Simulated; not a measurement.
Molecular dynamics of CH$_{8}$Si$_{2}$ (part 1 of 5)

CH$_{8}$Si$_{2}$, computed with RKS PBE/def2-SVP.

It belongs to a series of runs on one base structure; here: dynamics from the highest image of the converged band. Figures and captions count atoms from 1; the log counts them from 0 in places.

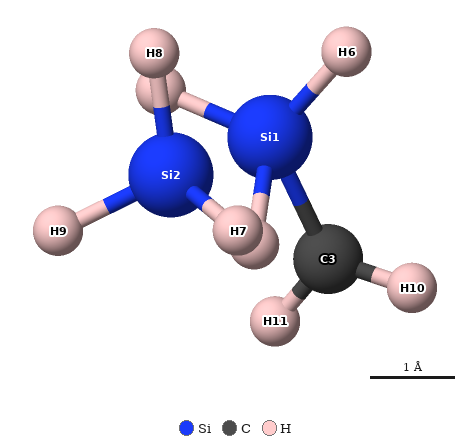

Figure 1. The structure as given in the input (ball-and-stick view, seen at a tilt; atoms are numbered from 1 in the order of the input).

**The input**
```yaml
crystal:
  periodic: [false, false, false]
  atoms:
    - { symbol: Si, position_ang: [-0.791171, 0.234824, 0.78351] }
    - { symbol: Si, position_ang: [1.467931, -0.999869, -0.230408] }
    - { symbol: C, position_ang: [-1.58621, 1.336559, -0.357104] }
    - { symbol: H, position_ang: [0.00908, 0.295779, -0.606178] }
    - { symbol: H, position_ang: [-1.365947, -1.123402, 1.066375] }
    - { symbol: H, position_ang: [0.011201, 0.803178, 1.916396] }
    - { symbol: H, position_ang: [2.573778, -0.152706, -0.807227] }
    - { symbol: H, position_ang: [1.952194, -1.591968, 1.074473] }
    - { symbol: H, position_ang: [1.15725, -2.120247, -1.1892] }
    - { symbol: H, position_ang: [-1.201125, 2.361463, -0.482766] }
    - { symbol: H, position_ang: [-2.226984, 0.956189, -1.16777] }
basis:
  gaussian: { orbitals: def2-SVP }
hamiltonian:
  xc: pbe
md:
  timestep: 0.5
  n_steps: 200
  ensemble: nve
  temperature: 100.0
  initial_velocities: maxwell_boltzmann
  seed: 9055
```

Machine: 2 threads of Intel Xeon @ 2.80GHz (Skylake/Cascade Lake), 24 GiB of memory available, shared host.

Launched with:
```bash
dft run input.yaml --threads 2 --pin off --max-ram 3072MiB --backend cpu --events-out ev --progress --plain --runs-dir out
```

**The program's output**
```
Engine: dft, x86_64-unknown-linux-gnu
Functional definition: PBE
  parameter kappa = 0.804
  parameter beta = 0.06672455060314922
  exchange = pbe_x(kappa = kappa, mu = beta*pi^2/3)
  correlation = pbe_c(beta = beta)
1014 factors; their error is unknown
mean field evaluation 1: about -16891.1216 eV, gradient 6.4e1 eV
mean field evaluation 2: about -16818.1729 eV, gradient 1.3e2 eV
mean field evaluation 4: about -16900.4482 eV, gradient 2.3e1 eV
mean field evaluation 8: about -16902.9231 eV, gradient 3.0e-1 eV
mean field evaluation 16: about -16902.8474 eV, gradient 2.8e-4 eV
mean field -16902.84743066 eV, -621.1681859154 hartree, gradient 6.5e-6 eV, S^2 0.000000; 0 other end points of the search recorded, 0 dependent functions left out
the calculation of the forces begins
reference -16902.84746844 eV, -621.1681873037 hartree; 21, 21 occupied and 69, 69 virtual orbitals, 1014 factors
md step     0: t =     0.00 fs  T =   100.0 K  F+E_penalty+E_count = -16902.84743066 eV  E_kin = 0.116334 eV  conserved = -16902.73109666 eV  (27 SCF iters)
these checks for a lower state are left out or cut short: starts, cluster_reference, orbital_swaps, neighbouring_geometries, increment
1014 factors; their error is unknown
mean field -16902.84580212 eV, -621.1681260675 hartree, gradient 1.1e-5 eV, S^2 0.000000; 0 other end points of the search recorded, 0 dependent functions left out
the calculation of the forces begins
reference -16902.84583992 eV, -621.1681274565 hartree; 21, 21 occupied and 69, 69 virtual orbitals, 1014 factors
md step     1: t =     0.50 fs  T =    98.6 K  F+E_penalty+E_count = -16902.84580212 eV  E_kin = 0.114728 eV  conserved = -16902.73107368 eV  (29 SCF iters)
[... from here on the SCF iterations and repeated set-up lines of each step are left out, up to the last step ...]
md step     2: t =     1.00 fs  T =    95.2 K  F+E_penalty+E_count = -16902.84172547 eV  E_kin = 0.110704 eV  conserved = -16902.73102116 eV  (29 SCF iters)
md step     3: t =     1.50 fs  T =    90.3 K  F+E_penalty+E_count = -16902.83601903 eV  E_kin = 0.105069 eV  conserved = -16902.73095004 eV  (29 SCF iters)
md step     4: t =     2.00 fs  T =    85.0 K  F+E_penalty+E_count = -16902.82980458 eV  E_kin = 0.098932 eV  conserved = -16902.73087223 eV  (29 SCF iters)
md step     5: t =     2.50 fs  T =    80.4 K  F+E_penalty+E_count = -16902.82430804 eV  E_kin = 0.093508 eV  conserved = -16902.73080030 eV  (29 SCF iters)
md step     6: t =     3.00 fs  T =    77.3 K  F+E_penalty+E_count = -16902.82067109 eV  E_kin = 0.089928 eV  conserved = -16902.73074277 eV  (29 SCF iters)
md step     7: t =     3.50 fs  T =    76.6 K  F+E_penalty+E_count = -16902.81981324 eV  E_kin = 0.089109 eV  conserved = -16902.73070429 eV  (29 SCF iters)
md step     8: t =     4.00 fs  T =    78.8 K  F+E_penalty+E_count = -16902.82235580 eV  E_kin = 0.091670 eV  conserved = -16902.73068547 eV  (29 SCF iters)
md step     9: t =     4.50 fs  T =    84.2 K  F+E_penalty+E_count = -16902.82861222 eV  E_kin = 0.097929 eV  conserved = -16902.73068304 eV  (29 SCF iters)
md step    10: t =     5.00 fs  T =    92.8 K  F+E_penalty+E_count = -16902.83863794 eV  E_kin = 0.107946 eV  conserved = -16902.73069152 eV  (29 SCF iters)
md step    11: t =     5.50 fs  T =   104.5 K  F+E_penalty+E_count = -16902.85231936 eV  E_kin = 0.121615 eV  conserved = -16902.73070463 eV  (29 SCF iters)
md step    12: t =     6.00 fs  T =   119.3 K  F+E_penalty+E_count = -16902.86947734 eV  E_kin = 0.138761 eV  conserved = -16902.73071672 eV  (29 SCF iters)
md step    13: t =     6.50 fs  T =   136.9 K  F+E_penalty+E_count = -16902.88995904 eV  E_kin = 0.159234 eV  conserved = -16902.73072507 eV  (29 SCF iters)
md step    14: t =     7.00 fs  T =   157.3 K  F+E_penalty+E_count = -16902.91369236 eV  E_kin = 0.182963 eV  conserved = -16902.73072890 eV  (29 SCF iters)
md step    15: t =     7.50 fs  T =   180.5 K  F+E_penalty+E_count = -16902.94069773 eV  E_kin = 0.209968 eV  conserved = -16902.73073020 eV  (29 SCF iters)
md step    16: t =     8.00 fs  T =   206.6 K  F+E_penalty+E_count = -16902.97105972 eV  E_kin = 0.240323 eV  conserved = -16902.73073695 eV  (29 SCF iters)
md step    17: t =     8.50 fs  T =   235.6 K  F+E_penalty+E_count = -16903.00484856 eV  E_kin = 0.274094 eV  conserved = -16902.73075441 eV  (29 SCF iters)
md step    18: t =     9.00 fs  T =   267.5 K  F+E_penalty+E_count = -16903.04202114 eV  E_kin = 0.311223 eV  conserved = -16902.73079803 eV  (27 SCF iters)
md step    19: t =     9.50 fs  T =   302.0 K  F+E_penalty+E_count = -16903.08223663 eV  E_kin = 0.351350 eV  conserved = -16902.73088622 eV  (28 SCF iters)
md step    20: t =    10.00 fs  T =   338.3 K  F+E_penalty+E_count = -16903.12459114 eV  E_kin = 0.393545 eV  conserved = -16902.73104635 eV  (27 SCF iters)
md step    21: t =    10.50 fs  T =   374.7 K  F+E_penalty+E_count = -16903.16724604 eV  E_kin = 0.435938 eV  conserved = -16902.73130787 eV  (27 SCF iters)
md step    22: t =    11.00 fs  T =   408.6 K  F+E_penalty+E_count = -16903.20703895 eV  E_kin = 0.475350 eV  conserved = -16902.73168862 eV  (27 SCF iters)
md step    23: t =    11.50 fs  T =   435.9 K  F+E_penalty+E_count = -16903.23929153 eV  E_kin = 0.507123 eV  conserved = -16902.73216813 eV  (27 SCF iters)
md step    24: t =    12.00 fs  T =   451.7 K  F+E_penalty+E_count = -16903.25819342 eV  E_kin = 0.525538 eV  conserved = -16902.73265545 eV  (28 SCF iters)
md step    25: t =    12.50 fs  T =   451.5 K  F+E_penalty+E_count = -16903.25819411 eV  E_kin = 0.525213 eV  conserved = -16902.73298134 eV  (29 SCF iters)
md step    26: t =    13.00 fs  T =   432.9 K  F+E_penalty+E_count = -16903.23652179 eV  E_kin = 0.503595 eV  conserved = -16902.73292727 eV  (29 SCF iters)
md step    27: t =    13.50 fs  T =   398.8 K  F+E_penalty+E_count = -16903.19626428 eV  E_kin = 0.463927 eV  conserved = -16902.73233679 eV  (28 SCF iters)
md step    28: t =    14.00 fs  T =   358.5 K  F+E_penalty+E_count = -16903.14835939 eV  E_kin = 0.417081 eV  conserved = -16902.73127846 eV  (28 SCF iters)
md step    29: t =    14.50 fs  T =   326.7 K  F+E_penalty+E_count = -16903.11020062 eV  E_kin = 0.380066 eV  conserved = -16902.73013463 eV  (28 SCF iters)
md step    30: t =    15.00 fs  T =   318.3 K  F+E_penalty+E_count = -16903.09974331 eV  E_kin = 0.370276 eV  conserved = -16902.72946751 eV  (28 SCF iters)
md step    31: t =    15.50 fs  T =   341.7 K  F+E_penalty+E_count = -16903.12722204 eV  E_kin = 0.397555 eV  conserved = -16902.72966729 eV  (28 SCF iters)
md step    32: t =    16.00 fs  T =   394.4 K  F+E_penalty+E_count = -16903.18951745 eV  E_kin = 0.458858 eV  conserved = -16902.73065926 eV  (27 SCF iters)
md step    33: t =    16.50 fs  T =   463.6 K  F+E_penalty+E_count = -16903.27127740 eV  E_kin = 0.539322 eV  conserved = -16902.73195525 eV  (28 SCF iters)
md step    34: t =    17.00 fs  T =   532.1 K  F+E_penalty+E_count = -16903.35205160 eV  E_kin = 0.619049 eV  conserved = -16902.73300215 eV  (28 SCF iters)
md step    35: t =    17.50 fs  T =   585.5 K  F+E_penalty+E_count = -16903.41457446 eV  E_kin = 0.681084 eV  conserved = -16902.73349005 eV  (28 SCF iters)
md step    36: t =    18.00 fs  T =   615.7 K  F+E_penalty+E_count = -16903.44970660 eV  E_kin = 0.716292 eV  conserved = -16902.73341444 eV  (28 SCF iters)
md step    37: t =    18.50 fs  T =   622.3 K  F+E_penalty+E_count = -16903.45690675 eV  E_kin = 0.723953 eV  conserved = -16902.73295357 eV  (27 SCF iters)
md step    38: t =    19.00 fs  T =   609.9 K  F+E_penalty+E_count = -16903.44183361 eV  E_kin = 0.709512 eV  conserved = -16902.73232160 eV  (26 SCF iters)
md step    39: t =    19.50 fs  T =   585.8 K  F+E_penalty+E_count = -16903.41320233 eV  E_kin = 0.681516 eV  conserved = -16902.73168610 eV  (27 SCF iters)
md step    40: t =    20.00 fs  T =   557.9 K  F+E_penalty+E_count = -16903.38018452 eV  E_kin = 0.649034 eV  conserved = -16902.73115010 eV  (27 SCF iters)
md step    41: t =    20.50 fs  T =   532.9 K  F+E_penalty+E_count = -16903.35072081 eV  E_kin = 0.619957 eV  conserved = -16902.73076397 eV  (27 SCF iters)
md step    42: t =    21.00 fs  T =   515.8 K  F+E_penalty+E_count = -16903.33063974 eV  E_kin = 0.600099 eV  conserved = -16902.73054090 eV  (28 SCF iters)
md step    43: t =    21.50 fs  T =   509.7 K  F+E_penalty+E_count = -16903.32337022 eV  E_kin = 0.592903 eV  conserved = -16902.73046715 eV  (27 SCF iters)
md step    44: t =    22.00 fs  T =   515.4 K  F+E_penalty+E_count = -16903.33008272 eV  E_kin = 0.599573 eV  conserved = -16902.73051011 eV  (28 SCF iters)
md step    45: t =    22.50 fs  T =   532.5 K  F+E_penalty+E_count = -16903.35013434 eV  E_kin = 0.619508 eV  conserved = -16902.73062643 eV  (28 SCF iters)
md step    46: t =    23.00 fs  T =   559.5 K  F+E_penalty+E_count = -16903.38169034 eV  E_kin = 0.650917 eV  conserved = -16902.73077370 eV  (27 SCF iters)
md step    47: t =    23.50 fs  T =   594.4 K  F+E_penalty+E_count = -16903.42236322 eV  E_kin = 0.691449 eV  conserved = -16902.73091461 eV  (27 SCF iters)
md step    48: t =    24.00 fs  T =   635.0 K  F+E_penalty+E_count = -16903.46974969 eV  E_kin = 0.738718 eV  conserved = -16902.73103162 eV  (27 SCF iters)
md step    49: t =    24.50 fs  T =   679.6 K  F+E_penalty+E_count = -16903.52173883 eV  E_kin = 0.790618 eV  conserved = -16902.73112105 eV  (27 SCF iters)
md step    50: t =    25.00 fs  T =   726.7 K  F+E_penalty+E_count = -16903.57658583 eV  E_kin = 0.845390 eV  conserved = -16902.73119557 eV  (27 SCF iters)
md step    51: t =    25.50 fs  T =   774.9 K  F+E_penalty+E_count = -16903.63276113 eV  E_kin = 0.901484 eV  conserved = -16902.73127685 eV  (27 SCF iters)
md step    52: t =    26.00 fs  T =   822.9 K  F+E_penalty+E_count = -16903.68866170 eV  E_kin = 0.957273 eV  conserved = -16902.73138829 eV  (27 SCF iters)
md step    53: t =    26.50 fs  T =   868.8 K  F+E_penalty+E_count = -16903.74229369 eV  E_kin = 1.010747 eV  conserved = -16902.73154630 eV  (27 SCF iters)
md step    54: t =    27.00 fs  T =   910.6 K  F+E_penalty+E_count = -16903.79106580 eV  E_kin = 1.059316 eV  conserved = -16902.73174934 eV  (28 SCF iters)
md step    55: t =    27.50 fs  T =   945.4 K  F+E_penalty+E_count = -16903.83184707 eV  E_kin = 1.099879 eV  conserved = -16902.73196849 eV  (27 SCF iters)
md step    56: t =    28.00 fs  T =   970.7 K  F+E_penalty+E_count = -16903.86141609 eV  E_kin = 1.129271 eV  conserved = -16902.73214508 eV  (27 SCF iters)
md step    57: t =    28.50 fs  T =   984.3 K  F+E_penalty+E_count = -16903.87733375 eV  E_kin = 1.145132 eV  conserved = -16902.73220170 eV  (27 SCF iters)
md step    58: t =    29.00 fs  T =   986.0 K  F+E_penalty+E_count = -16903.87907682 eV  E_kin = 1.147010 eV  conserved = -16902.73206633 eV  (27 SCF iters)
md step    59: t =    29.50 fs  T =   977.6 K  F+E_penalty+E_count = -16903.86903993 eV  E_kin = 1.137324 eV  conserved = -16902.73171615 eV  (27 SCF iters)
md step    60: t =    30.00 fs  T =   964.1 K  F+E_penalty+E_count = -16903.85279978 eV  E_kin = 1.121587 eV  conserved = -16902.73121232 eV  (27 SCF iters)
md step    61: t =    30.50 fs  T =   951.9 K  F+E_penalty+E_count = -16903.83812271 eV  E_kin = 1.107417 eV  conserved = -16902.73070619 eV  (27 SCF iters)
md step    62: t =    31.00 fs  T =   947.5 K  F+E_penalty+E_count = -16903.83268916 eV  E_kin = 1.102304 eV  conserved = -16902.73038473 eV  (27 SCF iters)
md step    63: t =    31.50 fs  T =   955.0 K  F+E_penalty+E_count = -16903.84134527 eV  E_kin = 1.110971 eV  conserved = -16902.73037460 eV  (27 SCF iters)
md step    64: t =    32.00 fs  T =   974.4 K  F+E_penalty+E_count = -16903.86424253 eV  E_kin = 1.133570 eV  conserved = -16902.73067258 eV  (27 SCF iters)
md step    65: t =    32.50 fs  T =  1002.1 K  F+E_penalty+E_count = -16903.89688759 eV  E_kin = 1.165741 eV  conserved = -16902.73114627 eV  (27 SCF iters)
md step    66: t =    33.00 fs  T =  1031.9 K  F+E_penalty+E_count = -16903.93205622 eV  E_kin = 1.200442 eV  conserved = -16902.73161419 eV  (27 SCF iters)
md step    67: t =    33.50 fs  T =  1057.8 K  F+E_penalty+E_count = -16903.96246883 eV  E_kin = 1.230534 eV  conserved = -16902.73193533 eV  (27 SCF iters)
md step    68: t =    34.00 fs  T =  1075.2 K  F+E_penalty+E_count = -16903.98293520 eV  E_kin = 1.250881 eV  conserved = -16902.73205401 eV  (27 SCF iters)
md step    69: t =    34.50 fs  T =  1082.5 K  F+E_penalty+E_count = -16903.99127257 eV  E_kin = 1.259281 eV  conserved = -16902.73199130 eV  (27 SCF iters)
md step    70: t =    35.00 fs  T =  1079.9 K  F+E_penalty+E_count = -16903.98807561 eV  E_kin = 1.256266 eV  conserved = -16902.73180962 eV  (27 SCF iters)
md step    71: t =    35.50 fs  T =  1069.6 K  F+E_penalty+E_count = -16903.97584082 eV  E_kin = 1.244265 eV  conserved = -16902.73157542 eV  (27 SCF iters)
md step    72: t =    36.00 fs  T =  1054.4 K  F+E_penalty+E_count = -16903.95797247 eV  E_kin = 1.226631 eV  conserved = -16902.73134174 eV  (27 SCF iters)
md step    73: t =    36.50 fs  T =  1037.4 K  F+E_penalty+E_count = -16903.93797962 eV  E_kin = 1.206841 eV  conserved = -16902.73113843 eV  (27 SCF iters)
md step    74: t =    37.00 fs  T =  1021.2 K  F+E_penalty+E_count = -16903.91898342 eV  E_kin = 1.188006 eV  conserved = -16902.73097719 eV  (27 SCF iters)
md step    75: t =    37.50 fs  T =  1008.0 K  F+E_penalty+E_count = -16903.90349549 eV  E_kin = 1.172635 eV  conserved = -16902.73086012 eV  (27 SCF iters)
md step    76: t =    38.00 fs  T =   999.4 K  F+E_penalty+E_count = -16903.89337205 eV  E_kin = 1.162590 eV  conserved = -16902.73078168 eV  (27 SCF iters)
md step    77: t =    38.50 fs  T =   996.4 K  F+E_penalty+E_count = -16903.88986521 eV  E_kin = 1.159128 eV  conserved = -16902.73073697 eV  (28 SCF iters)
md step    78: t =    39.00 fs  T =   999.7 K  F+E_penalty+E_count = -16903.89368672 eV  E_kin = 1.162964 eV  conserved = -16902.73072223 eV  (27 SCF iters)
md step    79: t =    39.50 fs  T =  1009.4 K  F+E_penalty+E_count = -16903.90505102 eV  E_kin = 1.174314 eV  conserved = -16902.73073750 eV  (27 SCF iters)
md step    80: t =    40.00 fs  T =  1025.4 K  F+E_penalty+E_count = -16903.92367224 eV  E_kin = 1.192887 eV  conserved = -16902.73078554 eV  (27 SCF iters)
md step    81: t =    40.50 fs  T =  1046.9 K  F+E_penalty+E_count = -16903.94871991 eV  E_kin = 1.217846 eV  conserved = -16902.73087362 eV  (27 SCF iters)
md step    82: t =    41.00 fs  T =  1072.5 K  F+E_penalty+E_count = -16903.97873362 eV  E_kin = 1.247725 eV  conserved = -16902.73100883 eV  (27 SCF iters)
md step    83: t =    41.50 fs  T =  1100.6 K  F+E_penalty+E_count = -16904.01153235 eV  E_kin = 1.280335 eV  conserved = -16902.73119731 eV  (27 SCF iters)
md step    84: t =    42.00 fs  T =  1128.4 K  F+E_penalty+E_count = -16904.04415838 eV  E_kin = 1.312721 eV  conserved = -16902.73143773 eV  (27 SCF iters)
md step    85: t =    42.50 fs  T =  1152.9 K  F+E_penalty+E_count = -16904.07294473 eV  E_kin = 1.341232 eV  conserved = -16902.73171319 eV  (27 SCF iters)
md step    86: t =    43.00 fs  T =  1170.6 K  F+E_penalty+E_count = -16904.09382431 eV  E_kin = 1.361841 eV  conserved = -16902.73198324 eV  (27 SCF iters)
md step    87: t =    43.50 fs  T =  1178.3 K  F+E_penalty+E_count = -16904.10299105 eV  E_kin = 1.370812 eV  conserved = -16902.73217929 eV  (27 SCF iters)
md step    88: t =    44.00 fs  T =  1174.0 K  F+E_penalty+E_count = -16904.09794421 eV  E_kin = 1.365726 eV  conserved = -16902.73221839 eV  (27 SCF iters)
md step    89: t =    44.50 fs  T =  1157.6 K  F+E_penalty+E_count = -16904.07872672 eV  E_kin = 1.346698 eV  conserved = -16902.73202823 eV  (27 SCF iters)
md step    90: t =    45.00 fs  T =  1132.4 K  F+E_penalty+E_count = -16904.04891746 eV  E_kin = 1.317320 eV  conserved = -16902.73159710 eV  (27 SCF iters)
md step    91: t =    45.50 fs  T =  1104.3 K  F+E_penalty+E_count = -16904.01568508 eV  E_kin = 1.284673 eV  conserved = -16902.73101199 eV  (28 SCF iters)
md step    92: t =    46.00 fs  T =  1081.3 K  F+E_penalty+E_count = -16903.98835040 eV  E_kin = 1.257891 eV  conserved = -16902.73045963 eV  (27 SCF iters)
md step    93: t =    46.50 fs  T =  1070.5 K  F+E_penalty+E_count = -16903.97553828 eV  E_kin = 1.245385 eV  conserved = -16902.73015305 eV  (27 SCF iters)
md step    94: t =    47.00 fs  T =  1076.0 K  F+E_penalty+E_count = -16903.98199644 eV  E_kin = 1.251776 eV  conserved = -16902.73022013 eV  (28 SCF iters)
md step    95: t =    47.50 fs  T =  1096.9 K  F+E_penalty+E_count = -16904.00669898 eV  E_kin = 1.276069 eV  conserved = -16902.73063022 eV  (27 SCF iters)
md step    96: t =    48.00 fs  T =  1127.9 K  F+E_penalty+E_count = -16904.04330996 eV  E_kin = 1.312100 eV  conserved = -16902.73121026 eV  (28 SCF iters)
md step    97: t =    48.50 fs  T =  1161.3 K  F+E_penalty+E_count = -16904.08273072 eV  E_kin = 1.350982 eV  conserved = -16902.73174918 eV  (28 SCF iters)
md step    98: t =    49.00 fs  T =  1189.8 K  F+E_penalty+E_count = -16904.11628369 eV  E_kin = 1.384187 eV  conserved = -16902.73209625 eV  (27 SCF iters)
md step    99: t =    49.50 fs  T =  1208.5 K  F+E_penalty+E_count = -16904.13805419 eV  E_kin = 1.405848 eV  conserved = -16902.73220621 eV  (28 SCF iters)
md step   100: t =    50.00 fs  T =  1215.1 K  F+E_penalty+E_count = -16904.14570903 eV  E_kin = 1.413593 eV  conserved = -16902.73211634 eV  (27 SCF iters)
md step   101: t =    50.50 fs  T =  1210.4 K  F+E_penalty+E_count = -16904.14003712 eV  E_kin = 1.408133 eV  conserved = -16902.73190419 eV  (27 SCF iters)
md step   102: t =    51.00 fs  T =  1196.7 K  F+E_penalty+E_count = -16904.12384971 eV  E_kin = 1.392205 eV  conserved = -16902.73164477 eV  (27 SCF iters)
md step   103: t =    51.50 fs  T =  1177.2 K  F+E_penalty+E_count = -16904.10084507 eV  E_kin = 1.369452 eV  conserved = -16902.73139327 eV  (27 SCF iters)
md step   104: t =    52.00 fs  T =  1154.9 K  F+E_penalty+E_count = -16904.07475388 eV  E_kin = 1.343576 eV  conserved = -16902.73117811 eV  (27 SCF iters)
md step   105: t =    52.50 fs  T =  1132.8 K  F+E_penalty+E_count = -16904.04885734 eV  E_kin = 1.317848 eV  conserved = -16902.73100940 eV  (27 SCF iters)
md step   106: t =    53.00 fs  T =  1113.1 K  F+E_penalty+E_count = -16904.02579726 eV  E_kin = 1.294913 eV  conserved = -16902.73088474 eV  (27 SCF iters)
md step   107: t =    53.50 fs  T =  1097.5 K  F+E_penalty+E_count = -16904.00757291 eV  E_kin = 1.276776 eV  conserved = -16902.73079652 eV  (27 SCF iters)
md step   108: t =    54.00 fs  T =  1087.3 K  F+E_penalty+E_count = -16903.99562241 eV  E_kin = 1.264883 eV  conserved = -16902.73073907 eV  (27 SCF iters)
md step   109: t =    54.50 fs  T =  1083.3 K  F+E_penalty+E_count = -16903.99090649 eV  E_kin = 1.260200 eV  conserved = -16902.73070616 eV  (27 SCF iters)
md step   110: t =    55.00 fs  T =  1085.9 K  F+E_penalty+E_count = -16903.99396816 eV  E_kin = 1.263269 eV  conserved = -16902.73069929 eV  (27 SCF iters)
md step   111: t =    55.50 fs  T =  1095.3 K  F+E_penalty+E_count = -16904.00491846 eV  E_kin = 1.274195 eV  conserved = -16902.73072304 eV  (27 SCF iters)
```

Time and hardware: the PBE/def2-SVP dynamics run behind this (11 atoms in its input) took 3.3 min on 2 threads of Intel Xeon at 2.8 GHz (Skylake/Cascade Lake). The machine was shared, and the program was a development build.
